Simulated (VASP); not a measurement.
# MnSi: structure and properties in VASP, part 5 of 11

What structure and properties does optB86b-vdW + U give MnSi, and how near are they to the measured ones? The start is a cell from a database of measured crystal structures.

VASP 6.6.1; optB86b-vdW, DFT+U (Mn d 4 eV), spin-polarised from a ferromagnetic start; plane waves and PAW (Mn_pv, Si).

Still holding for the runs below: The magnetic state follows from one typed start and may not be the lowest. The k-mesh is coarse for a metal. A U on the itinerant d states of such a compound is hard to justify; it moves the bands at the Fermi level and favours large moments.

So far, moment of the cell, from the last line of the log (μB): step 2 (full relaxation (optB86b-vdW + U)) 13.6; step 3 (second relaxation) 13.6.

The database entry behind the starting cell differs from later determinations by our own check (0.1 to 0.3 % short, probably kX units), so it need not match the best structure at ambient conditions.

### 5. Bands along the symmetry lines (optB86b-vdW + U)

The mesh alone shows little of the dispersion and can miss band extrema, so KPOINTS_OPT adds a path through the symmetry points after the self-consistent cycle.

INCAR reads:

```
SYSTEM = MnSi
PREC = Accurate
ENCUT = 400
EDIFF = 1E-06
NELM = 100
ISMEAR = 0
SIGMA = 0.05
LREAL = .FALSE.
ALGO = Normal
GGA = MK
AGGAC = 0
LUSE_VDW = .TRUE.
PARAM1 = 0.1234
PARAM2 = 1
LASPH = .TRUE.
NBANDS = 67
ISPIN = 2
MAGMOM = 3.754 3.754 3.754 3.754 -0.182 -0.182 -0.182 -0.182
LDAU = .TRUE.
LDAUTYPE = 2
LDAUL = 2 -1
LDAUU = 4 0
LDAUJ = 0 0
LDAUPRINT = 1
LMAXMIX = 4
LORBIT = 11
LWAVE = .FALSE.
LCHARG = .FALSE.
KPAR = 4
```

POSCAR reads:

```
MnSi
1.0
    4.8891175910      0.0000000000      0.0000000000
    0.0000000000      4.8891175910      0.0000000000
    0.0000000000      0.0000000000      4.8891175910
Mn Si
4 4
Direct
    0.1443646528      0.1443646528      0.1443646528
    0.3556353472      0.8556353472      0.6443646528
    0.6443646528      0.3556353472      0.8556353472
    0.8556353472      0.6443646528      0.3556353472
    0.8441778057      0.8441778057      0.8441778057
    0.6558221943      0.1558221943      0.3441778057
    0.3441778057      0.6558221943      0.1558221943
    0.1558221943      0.3441778057      0.6558221943
```

KPOINTS reads:

```
Automatic mesh
0
Gamma
5 5 5
0 0 0
```

KPOINTS_OPT reads:

```
Line mode
12
Line-mode
Reciprocal
  0.00000000   0.00000000   0.00000000 GAMMA
  0.00000000   0.50000000   0.00000000 X

  0.00000000   0.50000000   0.00000000 X
  0.50000000   0.50000000   0.00000000 M

  0.50000000   0.50000000   0.00000000 M
  0.00000000   0.00000000   0.00000000 GAMMA

  0.00000000   0.00000000   0.00000000 GAMMA
  0.50000000   0.50000000   0.50000000 R

  0.50000000   0.50000000   0.50000000 R
  0.00000000   0.50000000   0.00000000 X

  0.50000000   0.50000000   0.00000000 M
  0.50000000   0.50000000   0.50000000 R
```

PAW data sets: Mn_pv and Si (PBE family, release 64).

Started as:

```console
mpirun -np 4 vasp_std
```

What it wrote:

```text
[... set-up lines as in an earlier step ...]
 entering main loop
       N       E                     dE             d eps       ncg     rms          rms(c)
DAV:   1     0.698092670162E+03    0.69809E+03   -0.29042E+04  3012   0.953E+02
DAV:   2     0.190787203197E+02   -0.67901E+03   -0.63060E+03  2956   0.316E+02
DAV:   3    -0.310001006042E+02   -0.50079E+02   -0.47924E+02  3262   0.983E+01
DAV:   4    -0.320218801768E+02   -0.10218E+01   -0.10159E+01  3360   0.136E+01
DAV:   5    -0.320358606062E+02   -0.13980E-01   -0.13978E-01  3296   0.172E+00    0.260E+01
DAV:   6    -0.340439032082E+02   -0.20080E+01   -0.32504E+01  3247   0.485E+01    0.321E+01
DAV:   7    -0.293874610847E+02    0.46564E+01   -0.10775E+01  3307   0.270E+01    0.109E+01
DAV:   8    -0.297914769387E+02   -0.40402E+00   -0.60285E-01  3432   0.348E+00    0.678E+00
DAV:   9    -0.296530716711E+02    0.13841E+00   -0.28101E-01  3480   0.339E+00    0.524E+00
DAV:  10    -0.297985451598E+02   -0.14547E+00   -0.10655E-01  3234   0.200E+00    0.291E+00
DAV:  11    -0.298550321909E+02   -0.56487E-01   -0.25105E-02  3388   0.994E-01    0.603E-01
DAV:  12    -0.298582658099E+02   -0.32336E-02   -0.61612E-03  3258   0.306E-01    0.387E-01
DAV:  13    -0.298593490320E+02   -0.10832E-02   -0.38553E-04  3283   0.104E-01    0.155E-01
DAV:  14    -0.298594027522E+02   -0.53720E-04   -0.98528E-05  3368   0.526E-02    0.111E-01
DAV:  15    -0.298594156855E+02   -0.12933E-04   -0.67521E-05  3443   0.497E-02    0.784E-02
DAV:  16    -0.298594589656E+02   -0.43280E-04   -0.26417E-05  2994   0.291E-02    0.428E-02
DAV:  17    -0.298594753444E+02   -0.16379E-04   -0.76717E-06  3116   0.140E-02    0.135E-02
DAV:  18    -0.298594772963E+02   -0.19519E-05   -0.23986E-06  2488   0.585E-03    0.362E-03
DAV:  19    -0.298594776065E+02   -0.31017E-06   -0.24065E-07  1618   0.231E-03
   1 F= -.29859478E+02 E0= -.29856131E+02  d E =-.669244E-02  mag=    13.5552
 Start KPOINTS_OPT (optional k-point list driver)
k-point batch [1-11\72]
       N       E                     dE             ncg
DAV:   1    -0.123219177239E+03   -0.57795E+04     3028
DAV:   2    -0.739607325377E+04   -0.72729E+04     2948
DAV:   3    -0.791944406137E+04   -0.52337E+03     3248
DAV:   4    -0.793003115016E+04   -0.10587E+02     3405
DAV:   5    -0.793018113390E+04   -0.14998E+00     3280
DAV:   6    -0.793018509914E+04   -0.39652E-02     3359
DAV:   7    -0.793018525023E+04   -0.15110E-03     3272
DAV:   8    -0.793018525715E+04   -0.69122E-05     2943
DAV:   9    -0.793018525749E+04   -0.34787E-06     2184
[...]
k-point batch [67-72\72]
       N       E                     dE             ncg
DAV:   1     0.842320498966E+04   -0.11042E+05     1648
DAV:   2     0.437177352735E+04   -0.40514E+04     1608
DAV:   3     0.407519940212E+04   -0.29657E+03     1804
DAV:   4     0.406845842733E+04   -0.67410E+01     1776
DAV:   5     0.406836582224E+04   -0.92605E-01     1768
DAV:   6     0.406836346464E+04   -0.23576E-02     1762
DAV:   7     0.406836337567E+04   -0.88974E-04     1768
DAV:   8     0.406836337156E+04   -0.41068E-05     1647
DAV:   9     0.406836337137E+04   -0.19306E-06     1160
```

The job ended after 91 s (4 MPI ranks of Intel Xeon 6975P-C (Granite Rapids), shared host; peak memory 1.8 GiB).

From OUTCAR (step 5):

```text
   k-points           NKPTS =     11   k-points in BZ     NKDIM =     11   number of bands    NBANDS=     67

   NELECT =      68.0000    total number of electrons

atom =   1  type =  1  l = 2

 onsite density matrix

spin component  1

  0.8850 -0.0096 -0.0030 -0.0096 -0.0004
 -0.0096  0.8850  0.0018 -0.0096 -0.0024
 -0.0030  0.0018  0.8767  0.0012  0.0000
 -0.0096 -0.0096  0.0012  0.8850  0.0027
 -0.0004 -0.0024  0.0000  0.0027  0.8767

spin component  2

  0.1211  0.0065 -0.0046  0.0065  0.0118
  0.0065  0.1211 -0.0079  0.0065 -0.0099
 -0.0046 -0.0079  0.1440  0.0125 -0.0000
  0.0065  0.0065  0.0125  0.1211 -0.0019
  0.0118 -0.0099 -0.0000 -0.0019  0.1440

 occupancies and eigenvectors

  o =  0.1079  v =  0.0000  0.0000  0.0000  0.0000  0.0000 -0.5082  0.7316  0.1740 -0.2234  0.3554      0.0000  0.0000  0.0000  0.0000  0.0000  0.0000  0.0000  0.0000  0.0000  0.0000
  o =  0.1079  v =  0.0000  0.0000  0.0000  0.0000  0.0000 -0.5514 -0.1644 -0.3554  0.7158  0.1740      0.0000  0.0000  0.0000  0.0000  0.0000  0.0000  0.0000  0.0000  0.0000  0.0000
  o =  0.1342  v =  0.0000  0.0000  0.0000  0.0000  0.0000 -0.5774 -0.5774  0.0000 -0.5774  0.0000      0.0000  0.0000  0.0000  0.0000  0.0000  0.0000  0.0000  0.0000  0.0000  0.0000
  o =  0.1507  v =  0.0000  0.0000  0.0000  0.0000  0.0000  0.2747 -0.2846  0.1675  0.0099  0.9030      0.0000  0.0000  0.0000  0.0000  0.0000  0.0000  0.0000  0.0000  0.0000  0.0000
  o =  0.1507  v =  0.0000  0.0000  0.0000  0.0000  0.0000 -0.1700 -0.1529  0.9030  0.3229 -0.1675      0.0000  0.0000  0.0000  0.0000  0.0000  0.0000  0.0000  0.0000  0.0000  0.0000
  o =  0.8658  v =  0.5774  0.5774 -0.0000  0.5774 -0.0000  0.0000  0.0000  0.0000  0.0000  0.0000      0.0000  0.0000  0.0000  0.0000  0.0000  0.0000  0.0000  0.0000  0.0000  0.0000
  o =  0.8760  v =  0.1440 -0.1284  0.9363 -0.0156 -0.2931  0.0000  0.0000  0.0000  0.0000  0.0000      0.0000  0.0000  0.0000  0.0000  0.0000  0.0000  0.0000  0.0000  0.0000  0.0000
  o =  0.8760  v =  0.0651  0.0921  0.2931 -0.1572  0.9363  0.0000  0.0000  0.0000  0.0000  0.0000      0.0000  0.0000  0.0000  0.0000  0.0000  0.0000  0.0000  0.0000  0.0000  0.0000
  o =  0.8953  v = -0.5512 -0.2278  0.1152  0.7790  0.1555  0.0000  0.0000  0.0000  0.0000  0.0000      0.0000  0.0000  0.0000  0.0000  0.0000  0.0000  0.0000  0.0000  0.0000  0.0000
  o =  0.8953  v = -0.5813  0.7680  0.1555 -0.1867 -0.1152  0.0000  0.0000  0.0000  0.0000  0.0000      0.0000  0.0000  0.0000  0.0000  0.0000  0.0000  0.0000  0.0000  0.0000  0.0000

atom =   2  type =  1  l = 2

 onsite density matrix

spin component  1

  0.8850  0.0096 -0.0030  0.0096 -0.0004
  0.0096  0.8850 -0.0018 -0.0096  0.0024
 -0.0030 -0.0018  0.8767 -0.0012  0.0000
  0.0096 -0.0096 -0.0012  0.8850 -0.0027
 -0.0004  0.0024  0.0000 -0.0027  0.8767

spin component  2

  0.1211 -0.0065 -0.0046 -0.0065  0.0118
 -0.0065  0.1211  0.0079  0.0065  0.0099
 -0.0046  0.0079  0.1440 -0.0125 -0.0000
 -0.0065  0.0065 -0.0125  0.1211  0.0019
  0.0118  0.0099 -0.0000  0.0019  0.1440

 occupancies and eigenvectors

  o =  0.1079  v =  0.0000  0.0000  0.0000  0.0000  0.0000 -0.3717 -0.7498  0.2493  0.3782  0.3073      0.0000  0.0000  0.0000  0.0000  0.0000  0.0000  0.0000  0.0000  0.0000  0.0000
  o =  0.1079  v =  0.0000  0.0000  0.0000  0.0000  0.0000 -0.6513 -0.0038 -0.3073 -0.6475  0.2493      0.0000  0.0000  0.0000  0.0000  0.0000  0.0000  0.0000  0.0000  0.0000  0.0000
  o =  0.1342  v =  0.0000  0.0000  0.0000  0.0000  0.0000 -0.5774  0.5774  0.0000  0.5774  0.0000      0.0000  0.0000  0.0000  0.0000  0.0000  0.0000  0.0000  0.0000  0.0000  0.0000
  o =  0.1507  v =  0.0000  0.0000  0.0000  0.0000  0.0000  0.2416  0.3065  0.3194 -0.0649  0.8611      0.0000  0.0000  0.0000  0.0000  0.0000  0.0000  0.0000  0.0000  0.0000  0.0000
  o =  0.1507  v =  0.0000  0.0000  0.0000  0.0000  0.0000 -0.2145  0.1020  0.8611 -0.3165 -0.3194      0.0000  0.0000  0.0000  0.0000  0.0000  0.0000  0.0000  0.0000  0.0000  0.0000
[...]
-0.0096  0.8850 -0.0018  0.0096  0.0024
  0.0030 -0.0018  0.8767  0.0012  0.0000
  0.0096  0.0096  0.0012  0.8850  0.0027
  0.0004  0.0024  0.0000  0.0027  0.8767

spin component  2

  0.1211  0.0065  0.0046 -0.0065 -0.0118
  0.0065  0.1211  0.0079 -0.0065  0.0099
  0.0046  0.0079  0.1440  0.0125 -0.0000
 -0.0065 -0.0065  0.0125  0.1211 -0.0019
 -0.0118  0.0099 -0.0000 -0.0019  0.1440

 occupancies and eigenvectors

  o =  0.1079  v =  0.0000  0.0000  0.0000  0.0000  0.0000  0.7414 -0.2734 -0.1970  0.4680  0.3432      0.0000  0.0000  0.0000  0.0000  0.0000  0.0000  0.0000  0.0000  0.0000  0.0000
  o =  0.1079  v =  0.0000  0.0000  0.0000  0.0000  0.0000  0.1124 -0.6983  0.3432 -0.5859  0.1970      0.0000  0.0000  0.0000  0.0000  0.0000  0.0000  0.0000  0.0000  0.0000  0.0000
  o =  0.1342  v =  0.0000  0.0000  0.0000  0.0000  0.0000  0.5774  0.5774 -0.0000 -0.5774 -0.0000      0.0000  0.0000  0.0000  0.0000  0.0000  0.0000  0.0000  0.0000  0.0000  0.0000
  o =  0.1507  v =  0.0000  0.0000  0.0000  0.0000  0.0000 -0.2739  0.2853  0.1717  0.0114  0.9022      0.0000  0.0000  0.0000  0.0000  0.0000  0.0000  0.0000  0.0000  0.0000  0.0000
  o =  0.1507  v =  0.0000  0.0000  0.0000  0.0000  0.0000  0.1713  0.1516  0.9022  0.3229 -0.1717      0.0000  0.0000  0.0000  0.0000  0.0000  0.0000  0.0000  0.0000  0.0000  0.0000
  o =  0.8658  v =  0.5774  0.5774  0.0000 -0.5774  0.0000  0.0000  0.0000  0.0000  0.0000  0.0000      0.0000  0.0000  0.0000  0.0000  0.0000  0.0000  0.0000  0.0000  0.0000  0.0000
  o =  0.8760  v =  0.0206 -0.1460 -0.2448 -0.1254  0.9501  0.0000  0.0000  0.0000  0.0000  0.0000      0.0000  0.0000  0.0000  0.0000  0.0000  0.0000  0.0000  0.0000  0.0000  0.0000
  o =  0.8760  v = -0.1567  0.0605  0.9501 -0.0962  0.2448  0.0000  0.0000  0.0000  0.0000  0.0000      0.0000  0.0000  0.0000  0.0000  0.0000  0.0000  0.0000  0.0000  0.0000  0.0000
  o =  0.8953  v =  0.5153 -0.7888  0.1415 -0.2735 -0.1320  0.0000  0.0000  0.0000  0.0000  0.0000      0.0000  0.0000  0.0000  0.0000  0.0000  0.0000  0.0000  0.0000  0.0000  0.0000
  o =  0.8953  v = -0.6133 -0.1396 -0.1320 -0.7529 -0.1415  0.0000  0.0000  0.0000  0.0000  0.0000      0.0000  0.0000  0.0000  0.0000  0.0000  0.0000  0.0000  0.0000  0.0000  0.0000

 E-fermi :   8.9473

 spin component 1
 k-point     1 :       0.0000    0.0000    0.0000
  band No.  band energies     occupation
    ...
     35       5.8390      1.00000
     36       5.8390      1.00000
     37       6.3973      1.00000
     38       6.3973      1.00000
     39       6.3973      1.00000
     40       9.2348      0.00000
     41       9.2348      0.00000
     42       9.2348      0.00000
     43      10.0720      0.00000
     44      10.0720      0.00000
    ...

 k-point     2 :       0.2000    0.0000    0.0000
  band No.  band energies     occupation
    ...
     37       6.3292      1.00000
     38       6.3891      1.00000
     39       7.7240      1.00000
     40       8.2250      1.00000
     41       8.5670      1.00000
     42       9.0213      0.01815
     43       9.2365      0.00000
     44      10.5078      0.00000
     45      10.9914      0.00000
     46      11.0529      0.00000
    ...

Total vdW correction in eV:     10.6228000

  Total        0.0364392      0.0364392      0.0364392      0.0000000      0.0000000      0.0000000
  in kB        0.4995597      0.4995597      0.4995597      0.0000000      0.0000000      0.0000000
  external PRESSURE =       0.4995597 kB  Pullay stress =       0.0000000 kB

 POSITION                                       TOTAL-FORCE (eV/Angst)
 -----------------------------------------------------------------------------------
      0.70582      0.70582      0.70582         0.001660      0.001660      0.001660
      1.73874      4.18330      3.15037        -0.001660     -0.001660      0.001660
      3.15037      1.73874      4.18330         0.001660     -0.001660     -0.001660
      4.18330      3.15037      1.73874        -0.001660      0.001660     -0.001660
      4.12728      4.12728      4.12728         0.002662      0.002662      0.002662
      3.20639      0.76183      1.68273        -0.002662     -0.002662      0.002662
      1.68273      3.20639      0.76183         0.002662     -0.002662     -0.002662
      0.76183      1.68273      3.20639        -0.002662      0.002662     -0.002662
 -----------------------------------------------------------------------------------
    total drift:                                0.000001      0.000000      0.000000

  FREE ENERGIE OF THE ION-ELECTRON SYSTEM (eV)
  ---------------------------------------------------
  free  energy   TOTEN  =       -29.8594776065 eV

  energy  without entropy=      -29.8527851673  energy(sigma->0) =      -29.85613139

Total vdW correction in eV:     10.6227811

[... 10 parts as in an earlier step ...]

[... 12 further parts left out ...]
```

Numbers from this step:

* SCF cycles: 19
* bands: 67
* pressure: 0.04996 GPa

Spin up. Electronic bands along the path, in eV, zero at the Fermi level; # counts the bands kept:

```tsv
point	#26	#27	#28	#29	#30	#31	#32	#33
Γ	-2.55	-2.55	0.29	0.29	0.29	1.12	1.12	1.72
X	-2.68	-1.18	-1.18	-0.97	-0.97	2.03	2.03	2.53
M	-1.76	-1.71	-1.71	-0.44	-0.44	0.44	0.44	3.51
Γ	-2.55	-2.55	0.29	0.29	0.29	1.12	1.12	1.72
R	-2.91	-2.91	-2.91	3.09	3.09	3.09	3.09	3.83
X	-2.68	-1.18	-1.18	-0.97	-0.97	2.03	2.03	2.53
jump to M	-1.76	-1.71	-1.71	-0.44	-0.44	0.44	0.44	3.51
R	-2.91	-2.91	-2.91	3.09	3.09	3.09	3.09	3.83
```

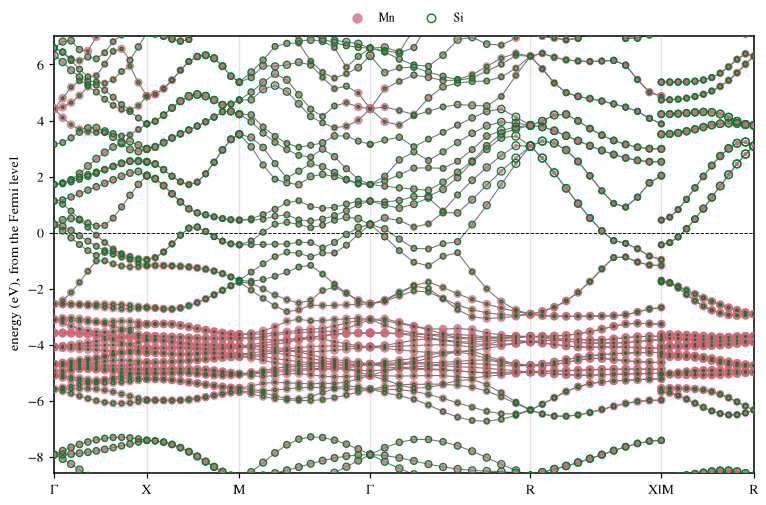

Electronic bands along the path; dots are coloured as in the legend, and their area grows with the weight.

Spin down. The electronic bands at the labelled points (eV, zero at the Fermi level; # counts the bands kept):

```tsv
point	#13	#14	#15	#16	#17	#18	#19	#20
Γ	-0.93	-0.81	-0.81	-0.81	0.03	0.03	0.03	2.15
X	-0.54	-0.54	-0.28	-0.28	0.17	0.17	1.32	1.32
M	-0.57	-0.57	0.32	0.32	1.09	1.09	1.36	1.36
Γ	-0.93	-0.81	-0.81	-0.81	0.03	0.03	0.03	2.15
R	-0.47	-0.47	-0.47	-0.47	1.63	1.63	1.63	1.63
X	-0.54	-0.54	-0.28	-0.28	0.17	0.17	1.32	1.32
jump to M	-0.57	-0.57	0.32	0.32	1.09	1.09	1.36	1.36
R	-0.47	-0.47	-0.47	-0.47	1.63	1.63	1.63	1.63
```

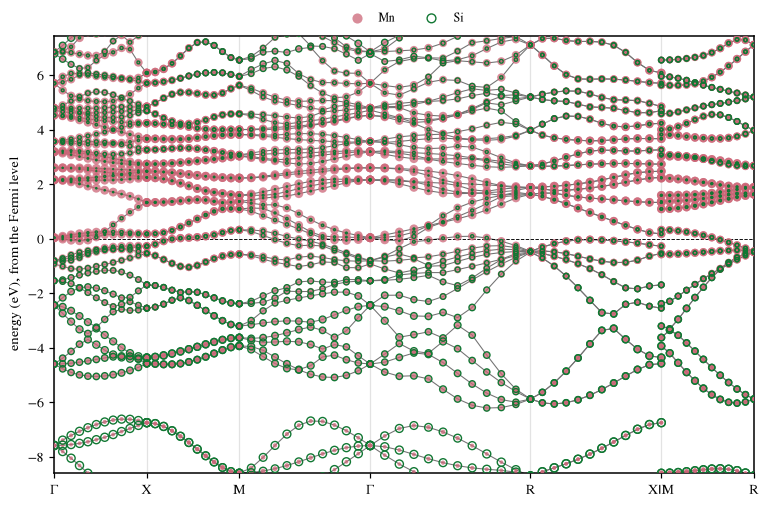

Electronic bands along the path; dots are coloured as in the legend, and their area grows with the weight.

There is no gap at this level.

Spin up: of the bands kept, 3 cross the Fermi level on this path. Spin down: of the bands kept, 3 cross the Fermi level on this path.

(Part 5 of 11 ends here.)

[Lines on the potential files, build, host, timing and source positions are cut from VASP's logs without a mark.]

[Logs are printed without paths, hosts, clocks, repeated set-up lines and the standing remarks that a program may print on its own settings, such as how far it seeks lower states.]

[Hosts, paths, dates, database ids (printed as entryN), source tags and the programs' standing remarks are cut or masked in the printed files.]

[A measured line is paired with the nearest computed mode of its activity, which favours agreement.]

[In band tables of VASP the shares of atoms and orbitals are scaled to a sum of 1 inside the atoms' spheres.]
